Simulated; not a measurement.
# CH7B: the cost of one run

All numbers below are computed with an electronic-structure code (RKS r2SCAN-D4/def2-TZVP).

### 1 The structure to begin with

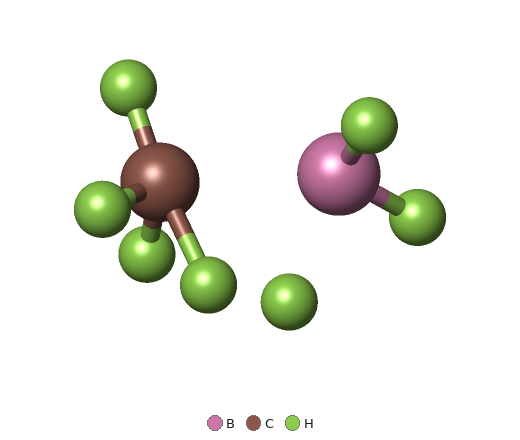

The starting structure, seen from a chosen angle (boron pink, carbon brown, hydrogen green).

As a file:

```xyz
9

B     0.0000    0.0000    0.0000
C     0.0000    0.0000    1.9500
H    -0.9996   -0.3092    2.3205
H     0.7676   -0.7111    2.3205
H     0.2320    1.0203    2.3205
H     1.0305    0.0000   -0.5950
H    -1.0305    0.0000   -0.5950
H    -0.1908   -1.4011    0.4698
H    -0.1595   -1.1709    1.3616
```

### 2 A restrained relaxation towards end A

Springs on the bonds that form and break draw the guess towards this end; the thresholds are loose.

input.yaml

```yaml
crystal:
  periodic: [false, false, false]
  atoms:
    - { symbol: B, position_ang: [0.0, 0.0, 0.0] }
    - { symbol: C, position_ang: [0.0, 0.0, 1.95] }
    - { symbol: H, position_ang: [-0.9996, -0.3092, 2.3205] }
    - { symbol: H, position_ang: [0.7676, -0.7111, 2.3205] }
    - { symbol: H, position_ang: [0.232, 1.0203, 2.3205] }
    - { symbol: H, position_ang: [1.0305, 0.0, -0.595] }
    - { symbol: H, position_ang: [-1.0305, 0.0, -0.595] }
    - { symbol: H, position_ang: [-0.1908, -1.4011, 0.4698] }
    - { symbol: H, position_ang: [-0.1595, -1.1709, 1.3616] }
basis:
  gaussian: { orbitals: def2-TZVP }
hamiltonian:
  xc: r2scan
  dispersion: d4
relax:
  f_tol: 0.15
  max_steps: 25
  restrain:
    - { distance: [0, 7], at: 2.39, k: 30.0 }
    - { distance: [8, 1], at: 2.31, k: 30.0 }
    - { distance: [0, 1], at: 1.6, k: 30.0 }
    - { distance: [8, 7], at: 0.66, k: 30.0 }
```

Run with:

```bash
$ dft run input.yaml --threads 4 --pin off --max-ram 5120MiB --backend cpu --events-out ev --progress --plain --runs-dir out
```

What time and memory should one allow on 4 threads of AMD EPYC 7R43 (Zen 3), shared host?

About 13 s, with a peak of 0.18 GiB.
